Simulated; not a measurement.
A series of calculations on CH$_{4}$OS$_{2}$

## 1. Relaxation

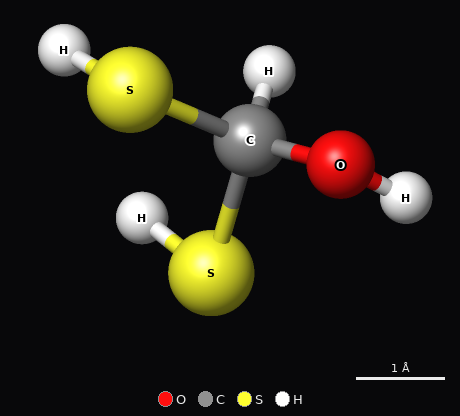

Starting structure of CH4OS2. The picture is a ball-and-stick view, seen from a free direction.

The run was meant to prepare an end point of a later path (torsion) calculation, from a guessed geometry; whether the relaxed structure still is that end point isn't judged here.

These are results of an electronic-structure code, RKS PBE0-D4/cc-pVDZ, not measurements.

Input
```yaml
crystal:
  periodic: [false, false, false]
  atoms:
    - { symbol: O, position_ang: [-0.41557, 1.32362, -0.89303] }
    - { symbol: C, position_ang: [-0.04514, 0.32272, -0.03983] }
    - { symbol: S, position_ang: [1.76717, 0.15, -0.2353] }
    - { symbol: S, position_ang: [-0.97517, -1.24432, -0.44199] }
    - { symbol: H, position_ang: [-1.37496, 1.43385, -0.90199] }
    - { symbol: H, position_ang: [-0.25741, 0.54152, 1.0144] }
    - { symbol: H, position_ang: [1.92956, -0.6317, 0.83331] }
    - { symbol: H, position_ang: [-0.62849, -1.89571, 0.66445] }
basis:
  gaussian: { orbitals: cc-pVDZ }
hamiltonian:
  xc: pbe0
  dispersion: d4
relax:
  f_tol: 0.015
  max_steps: 40
```

Command:
```bash
dft run input.yaml --threads 1 --pin off --max-ram 2048MiB --backend cpu --events-out ev --progress --plain --runs-dir out
```

**Where does the relaxation end?**

The atom that moves furthest after the best rigid fit is H8 (1.17 Å). Largest moves by element: H 1.17 Å, O 0.64 Å, S 0.62 Å, C 0.26 Å. Near-neighbour distances that change, for instance: C2–S4 1.866 → 1.837 Å, S3–H7 1.334 → 1.355 Å, C2–S3 1.831 → 1.846 Å, O1–C2 1.366 → 1.379 Å. Bond angles that change, for instance: O1–C2–H6 113.7° → 106.9°, S3–C2–S4 113.0° → 107.8°, C2–O1–H5 111.0° → 107.0°. Among other motions, groups turn about O1–C2 by about 105°, C2–S4 by about 100°, C2–S3 by about 25°. Over 19 accepted moves (24 points after the start) the energy falls by 28.3 kJ/mol. The largest force component goes from 0.73 to 0.013 eV/Å. The line search rejected the trial steps at points 3, 8, 15, 19, 21 of the run, counted from 0. The run took 67 s on 1 thread of AMD EPYC 9R14 (Zen 4), on a shared host, peak memory 0.19 GiB.

The structure at the end:

```xyz
8

O    -0.8284    1.2065   -0.4171
C    -0.0358    0.2744    0.2188
S     1.7274    0.5617   -0.2465
S    -0.4506   -1.4660   -0.1995
H    -0.8031    1.0021   -1.3649
H    -0.1607    0.4327    1.2975
H     2.2246   -0.5642    0.3203
H    -1.6734   -1.4473    0.3916
```

After the run, drawn alike:

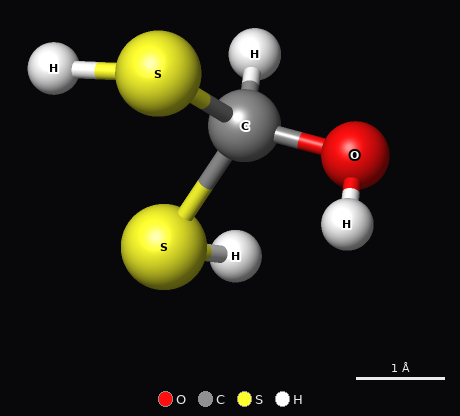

## 2. Relaxation

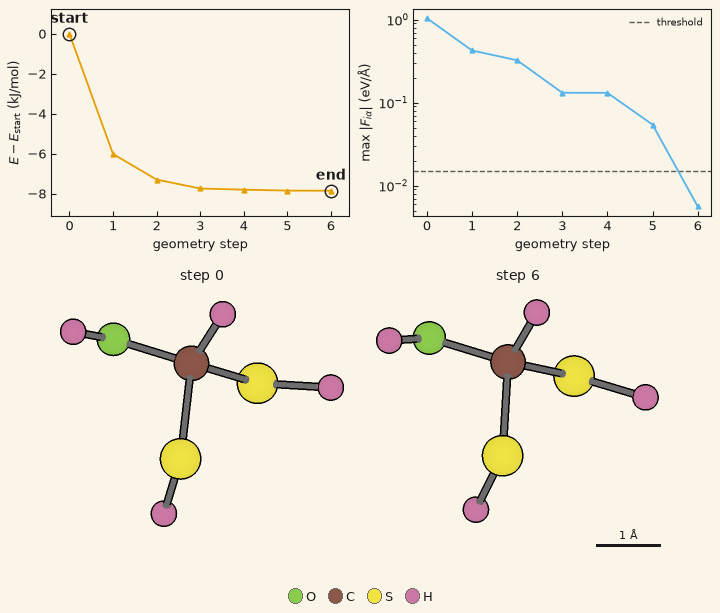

First and last geometry of a relaxation of CH$_{4}$OS$_{2}$, with the history of the run. A ball-and-stick model, seen at a tilt.

The run was meant to prepare an end point of a later path (torsion) calculation, from a guessed geometry; whether the relaxed structure still is that end point isn't judged here.

Computed with RKS PBE0-D4/cc-pVDZ.

The input:
```yaml
crystal:
  periodic: [false, false, false]
  atoms:
    - { symbol: O, position_ang: [-0.41557, 1.32362, -0.89303] }
    - { symbol: C, position_ang: [-0.04514, 0.32272, -0.03983] }
    - { symbol: S, position_ang: [1.76717, 0.15, -0.2353] }
    - { symbol: S, position_ang: [-0.97517, -1.24432, -0.44199] }
    - { symbol: H, position_ang: [-1.37496, 1.43385, -0.90199] }
    - { symbol: H, position_ang: [-0.25741, 0.54152, 1.0144] }
    - { symbol: H, position_ang: [1.92956, -0.6317, 0.83331] }
    - { symbol: H, position_ang: [-0.32379, -1.5025, -1.57237] }
basis:
  gaussian: { orbitals: cc-pVDZ }
hamiltonian:
  xc: pbe0
  dispersion: d4
relax:
  f_tol: 0.015
  max_steps: 40
output:
  orbitals: {}
```

Command:
```bash
dft run input.yaml --threads 1 --pin off --max-ram 2048MiB --backend cpu --events-out ev --progress --plain --runs-dir out
```

Q: What do the curves and the structures tell?

A: It converged. After 6 geometry steps the energy has fallen by 7.85 kJ/mol. The largest force component goes from 1 to 0.0056 eV/Å. The largest move after the best rigid fit is that of H7, 0.16 Å. Largest moves by element: H 0.16 Å, S 0.11 Å, O 0.04 Å, C 0.02 Å. Some distances before and after: C2–S4 1.866 → 1.835 Å, S4–H8 1.330 → 1.356 Å, O1–C2 1.366 → 1.389 Å, S3–H7 1.334 → 1.353 Å. Bond angles that change, for instance: C2–O1–H5 111.0° → 106.7°, O1–C2–S4 110.2° → 113.3°, S4–C2–H6 106.1° → 103.4°.

## 3. Path

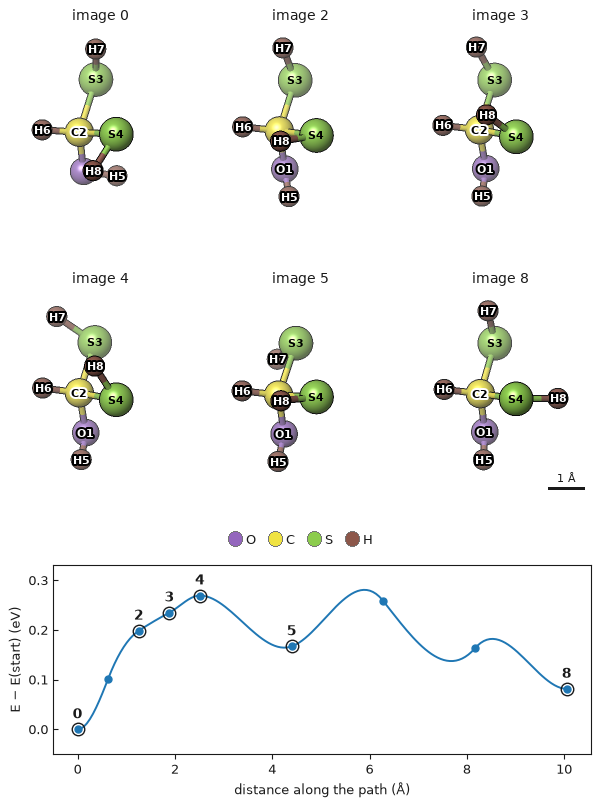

A nudged-elastic-band calculation for CH₄OS₂. Images are numbered from 0 (start) to 8 (end). Style: ball-and-stick. Shown from a free direction.

The calculation used RKS PBE0-D4/cc-pVDZ. Set-up: 7 movable images; climbing image; force threshold 0.05 eV/Å; iteration limit 58; starting path through a guess of the saddle point.

> Describe the mechanism and the energy profile.

The energy climbs by 0.269 eV to image 4 and then falls by 0.188 eV, so the end point sits at +0.081 eV. The profile has 2 maxima (images 4, 6) with a dip at image 5 (+0.167 eV), so the process runs in steps. The path has more than one stage, and so few images may leave a stage unresolved. No bond forms or breaks between the ends. Among the angles between lasting bonds that change up to the highest image: S3–C2–S4 107.8° → 114.6°, O1–C2–S4 113.9° → 107.5°. The band converged in 33 iterations. The largest component of the band force went from 220 to 0.043 eV/Å. The climbing image converged on the top of the path. Its vibrational analysis gives one imaginary mode (204i cm⁻¹), as a transition state must have.

The run took 9.6 min on 1 thread of AMD EPYC 9R14 (Zen 4), with other jobs on the host, peak memory 0.26 GiB.
